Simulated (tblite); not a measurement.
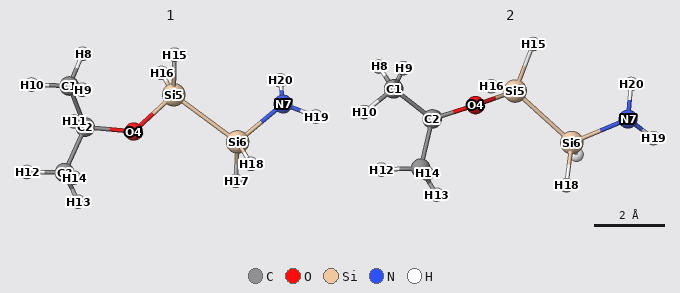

Two geometries of C3H13NOSi2, drawn at one scale. One is the start of a relaxation, the other its converged end. A ball-and-stick model, seen at a tilt.

Computed with tblite, GFN2-xTB geometry optimisation, gas phase. 

### Which one is relaxed?

Structure 1 is the relaxed one. H8 moves most after the best rigid fit: 1.39 Å. Largest moves by element: H 1.39 Å, O 1.05 Å, N 0.65 Å, C 0.50 Å, Si 0.32 Å. Some distances before and after: Si6–N7 1.808 → 1.727 Å, Si5–Si6 2.217 → 2.282 Å, O4–Si5 1.682 → 1.619 Å, C3–H12 1.139 → 1.087 Å. Bond angles that change, for instance: C2–O4–Si5 115.3° → 130.4°, O4–Si5–Si6 114.8° → 100.6°, Si6–N7–H19 107.5° → 118.6°. Among other motions, groups turn about Si5–Si6 by about 65°, C2–O4 by about 65°, O4–Si5 by about 60°. Over 153 geometry steps the energy falls by 1.098 eV.

Time and hardware: the GFN2-xTB geometry optimisation behind this (20 atoms in its input) needed 1.3 s of wall time on one thread of Arm Neoverse V1, with a peak memory of 0.18 GiB. The host was shared, so the time is rough.
